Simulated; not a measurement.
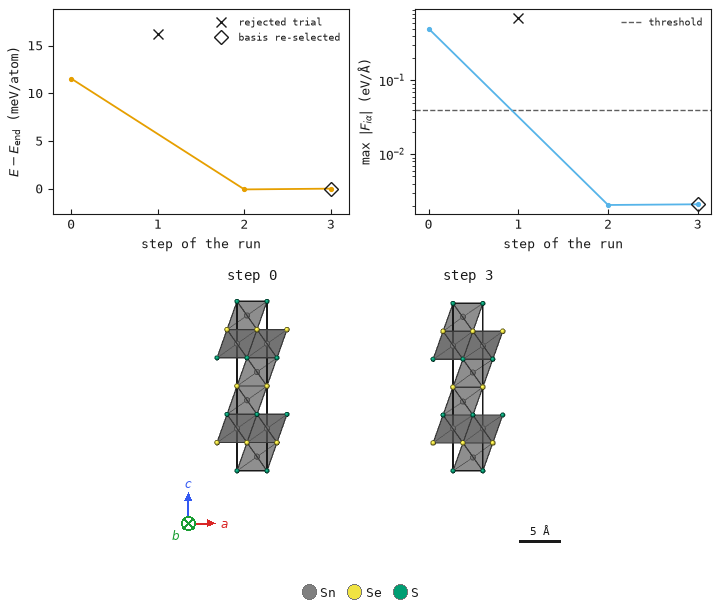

First and last geometry of a relaxation of solid Sn₂SeS (a generated structure, set up in R-3m) (coarse preliminary run), with the history of the run. The picture is a polyhedral view of the conventional cell (3 times the calculation's cell), seen along the b axis. Lengths and directions refer to the drawn axes.

Method: DFT PBE, scalar-relativistic, plane waves, PAW. Settings: plane-wave cutoff 420 eV; k-point mesh 6 × 6 × 6; occupations gaussian; smearing width 0.1 eV; no spin polarisation; cell and atoms relaxed; force threshold 0.04 eV/Å; at most 70 steps.

Q: Did the run converge, and what did it change?

A: It converged. The energy falls by 11.5 meV per atom in 1 accepted move (3 points after the start). Largest force component: 0.5 eV/Å at the start, 0.0021 eV/Å at the end. The pressure goes from −1.14 to −0.25 GPa. The line search rejected the trial step at point 1 of the run. The SCF was repeated once at an unchanged geometry on a basis and grid sized afresh for the cell, which shifted the energy by 0.1 meV per atom at most. The largest moves relative to the cell, 0.071 Å, are those of Sn atoms. S and Se stay in place. Cell: a = b 4.243 → 4.222 Å (−0.5 %), c 20.785 → 20.531 Å (−1.2 %). Volume −2.2 %. Near-neighbour distances that change, for instance: S–Sn 3.000 → 2.938 Å, Se–Sn 3.000 → 3.020 Å. Among the angles between lasting bonds that change: Se–Sn–S 180.0° → 177.8°. The space group stays R-3m (No. 166). Cost: 19 s on 1 thread of Intel(R) Xeon(R) Platinum 8488C (Sapphire Rapids) (shared host), peak memory 0.5 GiB.

```tsv
step	E − E(0), meV/atom	largest force component, eV/Å	pressure, GPa	volume, Å³/atom	note
0	0.00	0.5033	-1.14	27.002	
1	4.71	0.6987	0.47	26.082	rejected
2	-11.61	0.0020	-0.25	26.417	
3	-11.53	0.0021	-0.25	26.417	same geometry, new basis
```
